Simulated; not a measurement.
# Ti3SiO8: the cell at several levels of theory, part 3 of 3

The system is Ti3SiO8, rutile host, a generated structure that needn't be the ground state.

Plane waves. The steps go on from the part before.

## 4. Relaxing with PBEsol

It starts from the cell of step 2.

Input file input.yaml:

```yaml
crystal:
  lattice:
    - [3.2128319638, -3.2032047842, 0.0]
    - [3.2128319638, 3.2032047842, 0.0]
    - [0.0, 0.0, 5.8156326313]
  atoms:
    - { symbol: Ti, position: [0.5, 0.5, 0.0] }
    - { symbol: Ti, position: [0.0, 0.0, 0.7443723759] }
    - { symbol: O, position: [0.1947559202, 0.1947559202, 0.0] }
    - { symbol: O, position: [0.8052440798, 0.8052440798, 0.0] }
    - { symbol: O, position: [0.6873500123, 0.3126499877, 0.7300346199] }
    - { symbol: O, position: [0.3126499877, 0.6873500123, 0.7300346199] }
    - { symbol: Si, position: [0.5, 0.5, 0.5] }
    - { symbol: Ti, position: [0.0, 0.0, 0.2556276241] }
    - { symbol: O, position: [0.2082386368, 0.2082386368, 0.5] }
    - { symbol: O, position: [0.7917613632, 0.7917613632, 0.5] }
    - { symbol: O, position: [0.6873500123, 0.3126499877, 0.2699653801] }
    - { symbol: O, position: [0.3126499877, 0.6873500123, 0.2699653801] }
kpoints:
  mp_grid: { grid: [6, 6, 4] }
hamiltonian:
  xc: pbesol
scf:
  occupations: { method: fermi_dirac, width: 0.02 }
relax:
  f_tol: 0.005
  cell: {}
```

The program printed:

```text
Engine: dft, x86_64-unknown-linux-gnu
Pseudopotentials: kind: paw
Pseudopotential: Ti, paw, valence charge 12, recommended cutoff 420 eV (normal), Ti.paw
Pseudopotential: O, paw, valence charge 6, recommended cutoff 420 eV (normal), O.paw
Pseudopotential: Si, paw, valence charge 4, recommended cutoff 420 eV (normal), Si.paw
Functional definition: PBEsol
  exchange = pbesol_x
  correlation = pbesol_c
Crystal: 12 atoms, lattice volume = 119.702 Å³
Basis set: ecut = 420 eV, 2347 PW (Γ), exchange–correlation on 64×64×80 points (8 copies of the dense FFT grid, shifted against one another)
Bands: 56, of which v1, the nominal top of the filled ones, is band 44 counted from 1 (43 counted from 0)
Symmetry: 8 space group operations
Space group: Cmmm (ITA 65), of the structure as read, at distance tolerance 4.9e-5 Å
k-points: 39 of 144
Non-local potential: Ti, projectors of the file, l = 0: 3, l = 1: 2, l = 2: 3, l = 3: 1
Non-local potential: O, projectors of the file, l = 0: 2, l = 1: 2, l = 2: 1
Non-local potential: Si, projectors of the file, l = 0: 2, l = 1: 2, l = 2: 2
PAW form: soft (Blöchl's): semilocal exchange-correlation on the pseudo side does not see the compensation charge
PAW frozen core: Ti, regenerated for the run's functional, and the local potential with it (the file was generated under x = pbe(κ = 0.804, μ = 0.2195149727645171), c = pbe(β = 0.06672455060314922))
PAW frozen core: O, regenerated for the run's functional, and the local potential with it (the file was generated under x = pbe(κ = 0.804, μ = 0.2195149727645171), c = pbe(β = 0.06672455060314922))
PAW frozen core: Si, regenerated for the run's functional, and the local potential with it (the file was generated under x = pbe(κ = 0.804, μ = 0.2195149727645171), c = pbe(β = 0.06672455060314922))
PAW one-centre angular grid: Ti, 590 points (default); XC on 64 Gauss nodes
PAW one-centre angular grid: O, 110 points (default); XC on 64 Gauss nodes
PAW one-centre angular grid: Si, 110 points (default); XC on 64 Gauss nodes
Initial density: superposition of atomic densities (neutral atoms: chi_scale 0, normalization atom), corrected by the library's trained network
Initial wavefunctions: pseudopotential atomic-orbital guess
Functional: x = pbesol(κ = 0.804, μ = 0.12345679012345678), c = pbesol(β = 0.046)
SCF iter   1: F=—  HF=-12545.334417 eV  |F-HF|=—  |Δ(HF+E_count)|=         —  Δρ=1.75e-2  dr2=2.95e-1  ethr=1.77e-3  ⟨swp⟩=5.6  Hψ=8540  notcnv=0  defer=1
preconditioner: auto → Resta (q_TF=auto, 2.592 Å⁻¹)  ε∞=8.3  [insulator: Δε(μ)=1.394 eV  Ē_g=10.079 eV  σ=0.020 eV  W_gap=1.00  n_scr=36 (ndim 8)  ℏωp=27.2 eV  f_vac=0.003  D(μ)=0.00/eV (n_scr^D=0)  ε∞_Penn≈8.3]
SCF iter   2: F=—  HF=-12545.269915 eV  |F-HF|=—  |Δ(HF+E_count)|=   6.45e-2  Δρ=5.46e-3  dr2=3.59e-2  ethr=3.35e-4  ⟨swp⟩=2.6  Hψ=3813  notcnv=0  defer=117
SCF iter   3: F=—  HF=-12545.264047 eV  |F-HF|=—  |Δ(HF+E_count)|=   5.87e-3  Δρ=1.31e-3  dr2=1.99e-3  ethr=4.07e-5  ⟨swp⟩=2.0  Hψ=3354  notcnv=0  defer=117
SCF iter   4: F=—  HF=-12545.264125 eV  |F-HF|=—  |Δ(HF+E_count)|=   7.84e-5  Δρ=1.46e-4  dr2=2.89e-5  ethr=2.26e-6  ⟨swp⟩=2.1  Hψ=3082  notcnv=0  defer=117
SCF iter   5: F=—  HF=-12545.263724 eV  |F-HF|=—  |Δ(HF+E_count)|=   4.02e-4  Δρ=5.00e-5  dr2=3.65e-6  ethr=3.28e-8  ⟨swp⟩=2.0  Hψ=3306  notcnv=0  defer=117
SCF iter   6: F=—  HF=-12545.263724 eV  |F-HF|=—  |Δ(HF+E_count)|=   5.04e-7  Δρ=1.66e-5  dr2=3.64e-7  ethr=4.15e-9  ⟨swp⟩=2.0  Hψ=2973  notcnv=0  defer=117
SCF iter   7: F=-12545.263724 eV  HF=-12545.263724 eV  |F-HF|=1.14e-8  |Δ(HF+E_count)|=   1.04e-9  Δρ=5.16e-6  dr2=4.24e-8  ethr=1.14e-10  ⟨swp⟩=4.0  Hψ=7006  notcnv=0
SCF 1 converged in 7 iterations: F = -12545.263724 eV  dr2 = 4.24e-8
relax step   1: F+E_penalty+E_count = -12545.26372434 eV  Δ(F+E_penalty+E_count) = +0.000e0 eV  max|allowed force component| = 1.310e-1 eV/Å  Δτ_max = 0.0000 Å  P = -6.796 GPa  Ω = 119.702 Å³  (7 SCF iters, dr2 threshold 1.00e-7 eV, accepted)
Crystal: 12 atoms, lattice volume = 117.463 Å³
Basis set: ecut = 420 eV, 2323 PW (Γ), exchange–correlation on 64×64×80 points (8 copies of the dense FFT grid, shifted against one another)
Initial density: handed on by an earlier stage of this run
Initial wavefunctions: those handed on with the density
iter 1 solved again at ethr=1.43e-5 eV; its pass at ethr=3.10e-3 eV (dr2=1.26e-2 eV) is discarded
SCF iter   1: F=—  HF=-12545.342008 eV  |F-HF|=—  |Δ(HF+E_count)|=         —  Δρ=3.42e-3  dr2=1.30e-2  ethr=1.43e-5  ⟨swp⟩=2.3  Hψ=10860  notcnv=0
preconditioner: auto → Resta (q_TF=auto, 2.600 Å⁻¹)  ε∞=8.1  [insulator: Δε(μ)=1.578 eV  Ē_g=10.302 eV  σ=0.020 eV  W_gap=1.00  n_scr=36 (ndim 8)  ℏωp=27.4 eV  f_vac=0.000  D(μ)=0.00/eV (n_scr^D=0)  ε∞_Penn≈8.1]
SCF iter   2: F=—  HF=-12545.339173 eV  |F-HF|=—  |Δ(HF+E_count)|=   2.84e-3  Δρ=1.15e-3  dr2=2.17e-3  ethr=1.43e-5  ⟨swp⟩=2.0  Hψ=3588  notcnv=0
SCF iter   3: F=—  HF=-12545.338979 eV  |F-HF|=—  |Δ(HF+E_count)|=   1.94e-4  Δρ=4.00e-4  dr2=2.72e-4  ethr=2.47e-6  ⟨swp⟩=2.0  Hψ=3046  notcnv=0
SCF iter   4: F=—  HF=-12545.338464 eV  |F-HF|=—  |Δ(HF+E_count)|=   5.15e-4  Δρ=8.15e-5  dr2=9.22e-6  ethr=3.09e-7  ⟨swp⟩=2.0  Hψ=3098  notcnv=0
iter 5 did not close the SCF: its close was put off for the readings that it lacked (scf_convergence_deferred on its scf_iter line)
SCF iter   5: F=-12545.338468 eV  HF=-12545.338468 eV  |F-HF|=1.73e-7  |Δ(HF+E_count)|=   4.44e-6  Δρ=2.98e-5  dr2=9.43e-7  ethr=1.05e-8  ⟨swp⟩=2.0  Hψ=3233  notcnv=0
SCF iter   6: F=-12545.338469 eV  HF=-12545.338469 eV  |F-HF|=2.33e-8  |Δ(HF+E_count)|=   1.78e-7  Δρ=7.17e-6  dr2=5.56e-8  ethr=1.07e-9  ⟨swp⟩=2.1  Hψ=7344  notcnv=0
SCF 2 converged in 6 iterations: F = -12545.338469 eV  dr2 = 5.56e-8
relax step   2: F+E_penalty+E_count = -12545.33846861 eV  Δ(F+E_penalty+E_count) = -7.474e-2 eV  max|allowed force component| = 9.380e-2 eV/Å  Δτ_max = 0.0048 Å  P = -2.200 GPa  Ω = 117.463 Å³  energy of the carried Pulay correction = +1.190e-2 eV  (6 SCF iters, dr2 threshold 1.20e-6 eV, accepted)
Crystal: 12 atoms, lattice volume = 116.390 Å³
iter 1 solved again at ethr=3.84e-6 eV; its pass at ethr=3.10e-3 eV (dr2=3.38e-3 eV) is discarded
SCF iter   1: F=—  HF=-12545.352939 eV  |F-HF|=—  |Δ(HF+E_count)|=         —  Δρ=1.81e-3  dr2=3.04e-3  ethr=3.84e-6  ⟨swp⟩=2.1  Hψ=10743  notcnv=0
preconditioner: auto → Resta (q_TF=auto, 2.604 Å⁻¹)  ε∞=8.0  [insulator: Δε(μ)=1.588 eV  Ē_g=10.373 eV  σ=0.020 eV  W_gap=1.00  n_scr=36 (ndim 8)  ℏωp=27.5 eV  f_vac=0.000  D(μ)=0.00/eV (n_scr^D=0)  ε∞_Penn≈8.0]
SCF iter   2: F=—  HF=-12545.352530 eV  |F-HF|=—  |Δ(HF+E_count)|=   4.09e-4  Δρ=6.14e-4  dr2=4.16e-4  ethr=3.46e-6  ⟨swp⟩=2.1  Hψ=3020  notcnv=0
SCF iter   3: F=—  HF=-12545.352192 eV  |F-HF|=—  |Δ(HF+E_count)|=   3.38e-4  Δρ=2.06e-4  dr2=4.77e-5  ethr=4.73e-7  ⟨swp⟩=2.0  Hψ=3092  notcnv=0
SCF iter   4: F=—  HF=-12545.352197 eV  |F-HF|=—  |Δ(HF+E_count)|=   4.47e-6  Δρ=3.52e-5  dr2=1.72e-6  ethr=5.42e-8  ⟨swp⟩=2.1  Hψ=3433  notcnv=0
iter 5 did not close the SCF: its close was put off for the readings that it lacked (scf_convergence_deferred on its scf_iter line)
SCF iter   5: F=-12545.352197 eV  HF=-12545.352197 eV  |F-HF|=1.04e-8  |Δ(HF+E_count)|=   8.89e-7  Δρ=1.28e-5  dr2=1.91e-7  ethr=1.95e-9  ⟨swp⟩=2.0  Hψ=3301  notcnv=0
SCF iter   6: F=-12545.352197 eV  HF=-12545.352197 eV  |F-HF|=4.78e-10  |Δ(HF+E_count)|=   5.16e-8  Δρ=3.31e-6  dr2=1.26e-8  ethr=2.17e-10  ⟨swp⟩=2.0  Hψ=5955  notcnv=0
SCF 3 converged in 6 iterations: F = -12545.352197 eV  dr2 = 1.26e-8
relax step   3: F+E_penalty+E_count = -12545.35219746 eV  Δ(F+E_penalty+E_count) = -1.373e-2 eV  max|allowed force component| = 7.604e-2 eV/Å  Δτ_max = 0.0038 Å  P = +0.068 GPa  Ω = 116.390 Å³  energy of the carried Pulay correction = +1.768e-2 eV  (6 SCF iters, dr2 threshold 1.20e-6 eV, accepted)
[... 12 lines left out ...]
relax step   4: F+E_penalty+E_count = -12545.35263956 eV  Δ(F+E_penalty+E_count) = -4.421e-4 eV  max|allowed force component| = 3.052e-2 eV/Å  Δτ_max = 0.0019 Å  P = +0.057 GPa  Ω = 116.367 Å³  energy of the carried Pulay correction = +1.780e-2 eV  (6 SCF iters, dr2 threshold 3.61e-7 eV, accepted)
[... 12 lines left out ...]
relax step   5: F+E_penalty+E_count = -12545.35278275 eV  Δ(F+E_penalty+E_count) = -1.432e-4 eV  max|allowed force component| = 2.356e-2 eV/Å  Δτ_max = 0.0027 Å  P = -0.015 GPa  Ω = 116.348 Å³  energy of the carried Pulay correction = +1.790e-2 eV  (6 SCF iters, dr2 threshold 8.57e-8 eV, accepted)
[... 12 lines left out ...]
relax step   6: F+E_penalty+E_count = -12545.35281863 eV  Δ(F+E_penalty+E_count) = -3.588e-5 eV  max|allowed force component| = 3.607e-3 eV/Å  Δτ_max = 0.0010 Å  P = +0.001 GPa  Ω = 116.354 Å³  energy of the carried Pulay correction = +1.787e-2 eV  (6 SCF iters, dr2 threshold 3.47e-8 eV, accepted)
[... 10 lines left out ...]
relax step   7: F+E_penalty+E_count = -12545.33771801 eV  Δ(F+E_penalty+E_count) = +1.510e-2 eV  max|allowed force component| = 3.645e-3 eV/Å  Δτ_max = 0.0000 Å  P = -0.242 GPa  Ω = 116.354 Å³  stress off target by 2.48e-1 GPa  SCF on the basis re-selected at this cell (its energy is not comparable with the rows above)  (6 SCF iters)
[... 14 lines left out ...]
relax step   8: F+E_penalty+E_count = -12545.33842552 eV  Δ(F+E_penalty+E_count) = -7.075e-4 eV  max|allowed force component| = 7.297e-4 eV/Å  Δτ_max = 0.0003 Å  P = -0.003 GPa  Ω = 116.240 Å³  energy of the carried Pulay correction = +6.192e-4 eV  (6 SCF iters, dr2 threshold 1.54e-7 eV, accepted)
iter 1 solved again at ethr=1.89e-7 eV; its pass at ethr=3.10e-3 eV (dr2=1.66e-4 eV) is discarded
SCF iter   1: F=—  HF=-12545.337825 eV  |F-HF|=—  |Δ(HF+E_count)|=         —  Δρ=1.14e-5  dr2=2.14e-8  ethr=1.89e-7  ⟨swp⟩=3.0  Hψ=13955  notcnv=0
eigensolver tolerance schedule: the retry pair's looser diagonalisation over-reported the residual by 7733.35 of it (diagonalisation noise at 0.89 of the residual, at the tolerance the schedule requests for it); recorded, not acted on — ethr = c·dr2/N_el stays at c = 1.0e-1
preconditioner: auto → Resta (q_TF=auto, 2.605 Å⁻¹)  ε∞=8.1  [insulator: Δε(μ)=1.565 eV  Ē_g=10.367 eV  σ=0.020 eV  W_gap=1.00  n_scr=36 (ndim 8)  ℏωp=27.6 eV  f_vac=0.000  D(μ)=0.00/eV (n_scr^D=0)  ε∞_Penn≈8.1]
SCF iter   2: F=—  HF=-12545.337755 eV  |F-HF|=—  |Δ(HF+E_count)|=   7.06e-5  Δρ=5.57e-6  dr2=4.96e-9  ethr=2.44e-11  ⟨swp⟩=3.0  Hψ=4617  notcnv=0
SCF iter   3: F=—  HF=-12545.337755 eV  |F-HF|=—  |Δ(HF+E_count)|=   7.74e-9  Δρ=1.26e-6  dr2=1.00e-9  ethr=5.64e-12  ⟨swp⟩=2.0  Hψ=3432  notcnv=0
iter 4 did not close the SCF: its close was put off for the readings that it lacked (scf_convergence_deferred on its scf_iter line)
SCF iter   4: F=-12545.337755 eV  HF=-12545.337755 eV  |F-HF|=2.00e-11  |Δ(HF+E_count)|=  9.28e-11  Δρ=4.31e-7  dr2=7.09e-11  ethr=1.14e-12  ⟨swp⟩=2.0  Hψ=3396  notcnv=0
iter 5 did not close the SCF: its close was put off for the readings that it lacked (scf_convergence_deferred on its scf_iter line)
SCF iter   5: F=-12545.337755 eV  HF=-12545.337755 eV  |F-HF|=0.00e0  |Δ(HF+E_count)|=  5.64e-11  Δρ=8.06e-8  dr2=5.79e-12  ethr=1.00e-12  ⟨swp⟩=1.0  Hψ=2184  notcnv=0
iter 6 did not close the SCF: its close was put off for the readings that it lacked (scf_convergence_deferred on its scf_iter line)
SCF iter   6: F=-12545.337755 eV  HF=-12545.337755 eV  |F-HF|=0.00e0  |Δ(HF+E_count)|=  5.46e-12  Δρ=2.62e-8  dr2=8.43e-13  ethr=1.00e-12  ⟨swp⟩=1.0  Hψ=2184  notcnv=0
iter 7 did not close the SCF: its close was put off for the readings that it lacked (scf_convergence_deferred on its scf_iter line)
SCF iter   7: F=-12545.337755 eV  HF=-12545.337755 eV  |F-HF|=0.00e0  |Δ(HF+E_count)|=    0.00e0  Δρ=1.15e-8  dr2=8.31e-14  ethr=1.00e-12  ⟨swp⟩=1.0  Hψ=2184  notcnv=0
SCF iter   8: F=-12545.337755 eV  HF=-12545.337755 eV  |F-HF|=1.82e-12  |Δ(HF+E_count)|=    0.00e0  Δρ=5.07e-9  dr2=1.65e-14  ethr=1.00e-12  ⟨swp⟩=1.5  Hψ=4580  notcnv=0
SCF 9 converged in 8 iterations: F = -12545.337755 eV  dr2 = 1.65e-14
relax step   9: F+E_penalty+E_count = -12545.33775460 eV  Δ(F+E_penalty+E_count) = +6.709e-4 eV  max|allowed force component| = 7.350e-4 eV/Å  Δτ_max = 0.0000 Å  P = -0.009 GPa  Ω = 116.240 Å³  stress off target by 1.08e-2 GPa  SCF on the basis re-selected at this cell (its energy is not comparable with the rows above)  (8 SCF iters)
basis re-selected at this cell: Δ(F+E_penalty+E_count) = +6.709e-4 eV, ΔP = -0.005 GPa vs the last step (what re-selecting the basis moved, of the pressure what is left beyond the Pulay correction that the steps carried, after the strain that the cell walked since its last selection, with what the two solves' SCF thresholds leave and, on support functions, any second-order correction that the steps lacked; it is no measure of the basis error at this ecutwfc). This SCF's stress stands 1.08e-2 GPa from its target on what of the cell is left free (relax.cell.stress_tol is 5.00e-2 GPa) and its largest allowed force component is 7.35e-4 eV/Å (relax.f_tol is 5.00e-3 eV/Å): within both
SCF converged after 8 iterations
Free energy (F): -12545.337755 eV
Harris-Foulkes:  -12545.337755 eV  (|F-HF|=1.82e-12)
Internal energy: -12545.337755 eV  (E = F + TS)
E sigma→0 (E₀):  -12545.337755 eV
Fermi energy:    10.274847 eV
--- Per-component energies (eV) ---
  E_band       = -546.659324
  E_kinetic    = 2271.092612
  E_local      = -5259.393893  (includes V_loc(G=0)·N_el)
  E_nonlocal   = 418.768240
  E_hartree    = 1989.584836
  E_xc         = -933.952512
  E_vxc        = -1168.139001  (∫ρ·V_xc dr)
  E_paw        = -4778.422742  (= ΣΔE_a)
  E_vpaw       = -788.177355  (= ΣTr[D̂ρ^β])
  E_aug_tail   = 0.020399  (compensation charges beyond the density's cutoff)
  E_ewald      = -6253.766711
  E_core_change = 0.732017  (= ΣΔE_core)
  E_smearing   = -0.000000  (= −TS)
  E_closure    = -0.000000  (closes the sum)
  Σ components = -12545.337755   (vs F -12545.337755, Δ=0.00e0)
--- Forces (eV/Å), atoms counted from 1 ---
  atom   1  Ti    -0.00000000     0.00000000     0.00000000
  atom   2  Ti     0.00000000    -0.00000000    -0.00073497
  atom   3  O      0.00063240    -0.00000000    -0.00000000
  atom   4  O     -0.00063240     0.00000000     0.00000000
  atom   5  O     -0.00000000    -0.00012476    -0.00015865
  atom   6  O      0.00000000     0.00012476    -0.00015865
  atom   7  Si     0.00000000     0.00000000     0.00000000
  atom   8  Ti     0.00000000     0.00000000     0.00073497
  atom   9  O      0.00004085    -0.00000000     0.00000000
  atom  10  O     -0.00004085     0.00000000    -0.00000000
  atom  11  O     -0.00000000    -0.00012476     0.00015865
  atom  12  O      0.00000000     0.00012476     0.00015865
  max |Σ_I F_I| component: 3.48e-18 eV/Å
--- Stress (GPa, compression-positive) ---
       -0.008823      -0.000000       0.000000
       -0.000000      -0.010850       0.000000
        0.000000       0.000000      -0.006873
  P = ⅓ Tr σ = -0.0088 GPa (-0.088 kbar)
--- Band table (eV; the first three rows and the last of 39) ---
  k-point 0: bands = ["-47.3785", "-47.2421", "-47.1853", "-24.0437", "-23.8198", "-23.7961", "-23.7657", "-23.6021", "-23.5447", "-23.5136", "-23.5061", "-23.4693", "-10.0071", "-8.1737", "-8.0468", "-7.8991", "-7.5117", "-7.3612", "-7.2921", "-7.2467", "1.4791", "3.5606", "3.8325", "4.1129", "4.2967", "4.3659", "4.5136", "5.0816", "5.2717", "5.4253", "5.6457", "5.9708", "6.3668", "6.5913", "6.7488", "6.9257", "7.0154", "7.0906", "7.4029", "8.1257", "8.5020", "8.8836", "9.0002", "9.4976", "11.0629", "11.5002", "11.9157", "12.0067", "12.3367", "12.3843", "12.7563", "12.9129", "13.4027", "14.2299", "14.5975", "15.4465"]
  k-point 1: bands = ["-47.3784", "-47.2343", "-47.1933", "-23.9642", "-23.8202", "-23.7951", "-23.7587", "-23.5957", "-23.5557", "-23.5436", "-23.5203", "-23.5157", "-9.8542", "-8.5043", "-7.9510", "-7.8439", "-7.6557", "-7.2994", "-7.2978", "-7.1322", "1.6092", "3.3295", "3.9286", "3.9492", "4.3050", "4.3771", "4.6043", "5.2916", "5.4003", "5.5857", "5.7426", "5.8460", "5.8673", "6.3482", "6.5638", "7.0280", "7.3902", "7.6174", "7.8488", "7.9521", "8.0180", "8.5728", "8.7582", "9.4094", "11.3258", "11.6987", "11.7286", "12.1159", "12.3990", "12.4385", "12.5840", "12.8577", "13.4212", "14.2990", "14.7187", "15.2475"]
  k-point 2: bands = ["-47.3784", "-47.2197", "-47.2081", "-23.8247", "-23.7942", "-23.7891", "-23.7514", "-23.7336", "-23.5845", "-23.5424", "-23.5394", "-23.5179", "-9.6238", "-8.8511", "-7.8784", "-7.7749", "-7.7400", "-7.3661", "-7.2728", "-7.0319", "1.7823", "3.0591", "3.7019", "4.0666", "4.2447", "4.8551", "4.8761", "4.9758", "5.2378", "5.4425", "5.8226", "5.8321", "6.2428", "6.3892", "6.5909", "6.6102", "7.6985", "7.7226", "7.7642", "7.9950", "8.0875", "8.2324", "8.6263", "9.1822", "11.5706", "11.6667", "11.8500", "12.2549", "12.3554", "12.4496", "12.4721", "12.7792", "13.4456", "14.2853", "14.9067", "14.9637"]
  k-point 38: bands = ["-47.3778", "-47.2195", "-47.2083", "-23.8197", "-23.8017", "-23.7921", "-23.7620", "-23.7328", "-23.5878", "-23.5463", "-23.5355", "-23.5165", "-9.1533", "-8.5014", "-7.9935", "-7.9555", "-7.8870", "-7.6178", "-7.5013", "-7.1572", "1.7857", "3.0660", "3.5452", "3.5636", "3.9921", "4.6053", "4.6766", "4.8235", "6.1220", "6.2753", "6.3589", "6.5007", "6.5288", "6.9048", "7.2408", "7.4176", "7.4637", "7.6078", "7.6923", "7.6941", "7.7954", "7.8464", "8.2209", "8.2608", "11.6722", "11.8338", "11.8474", "12.1784", "12.3098", "12.3863", "12.4710", "12.6860", "12.7464", "14.4065", "14.9867", "15.0970"]
--- Relaxed structure (7 steps of the walk, 7 accepted, 2 SCFs on fresh bases) ---
  F+E_penalty+E_count = -12545.33775460 eV   max|allowed force component| = 7.350e-4 eV/Å   (the final SCF, on the basis selected at the relaxed cell)
  cell:  # Å, volume = 116.2399 Å³
    - [3.1788694306572625, -3.1685863815831814, 0.0]
    - [3.1788694306572625, 3.1685863815831814, 0.0]
    - [0.0, 0.0, 5.770148538568544]
  atoms:
    - { symbol: Ti, position: [0.5, 0.5, -3.1071488441064827e-21] }
    - { symbol: Ti, position: [1.5471141171369367e-20, 1.2650522849177906e-20, 0.7445849200020142] }
    - { symbol: O, position: [0.19525060976431036, 0.19525060976431036, -3.1071488441064827e-21] }
    - { symbol: O, position: [0.8047493902356897, 0.8047493902356897, -3.1071488441064827e-21] }
    - { symbol: O, position: [0.6882331177138467, 0.31176688228615335, 0.7303616900343626] }
    - { symbol: O, position: [0.31176688228615335, 0.6882331177138467, 0.7303616900343626] }
    - { symbol: Si, position: [0.5, 0.5, 0.49999999999999994] }
    - { symbol: Ti, position: [1.5471141171369367e-20, 1.2650522849177906e-20, 0.25541507999798596] }
    - { symbol: O, position: [0.20902875491963138, 0.20902875491963138, 0.49999999999999994] }
    - { symbol: O, position: [0.7909712450803684, 0.7909712450803684, 0.49999999999999994] }
    - { symbol: O, position: [0.6882331177138467, 0.31176688228615335, 0.26963830996563726] }
    - { symbol: O, position: [0.31176688228615335, 0.6882331177138467, 0.26963830996563726] }
```

Wall time 9.1 s (1 × NVIDIA H100 80GB HBM3 with 2 threads of AMD EPYC 7R13 (Zen 3), shared host); peak host memory 1.1 GiB.

Step by step:

```csv
step,energy change (meV/atom),largest force (eV/Å),pressure (GPa),volume (Å³/atom)
1,0.0,0.1310,-6.80,9.975
2,-6.2,0.0938,-2.20,9.789
3,-7.4,0.0760,0.07,9.699
4,-7.4,0.0305,0.06,9.697
5,-7.4,0.0236,-0.02,9.696
6,-7.4,0.0036,0.00,9.696
7,-6.2,0.0036,-0.24,9.696
8,-6.2,0.0007,0.00,9.687
9,-6.2,0.0007,-0.01,9.687
```

Steps 7, 9 solve the same cell on a plane-wave basis chosen anew, so the energy can jump there without a move.

The table lists every geometry solved, with passes on a fresh basis, whose energies don't compare exactly with the rows above.

|  | before | after | change |
| --- | --- | --- | --- |
| a (Å) | 6.406 | 6.337 | -1.08 % |
| b (Å) | 6.426 | 6.358 | -1.06 % |
| c (Å) | 5.816 | 5.770 | -0.78 % |
| volume (Å³/atom) | 9.975 | 9.687 | -2.89 % |
| shortest distance (Å) | 1.797 | 1.786 | -0.63 % |
| space group | Cmmm | Cmmm | same |

## 5. Results

What follows sums up all 3 parts.

```
 level  a (Å)  b (Å)  c (Å)  volume (Å³/atom)  space group  SCF geometries
   PBE  6.406  6.426  5.816             9.975         Cmmm              12
r2SCAN  6.341  6.357  5.787             9.719         Cmmm               7
PBEsol  6.337  6.358  5.770             9.687         Cmmm               9
```

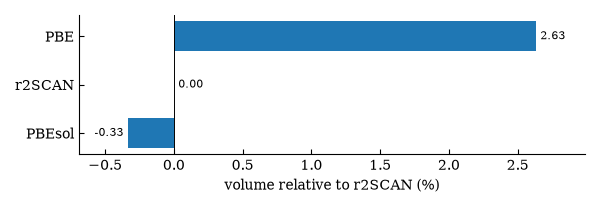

Relaxed volume of each level against r2SCAN.

In words: From the start to the first minimum the volume moved by -23.4 %. The volume runs from PBEsol (least) to PBE (most), a spread of 3.0 %, or 1.0 % in length if all axes shared it alike.
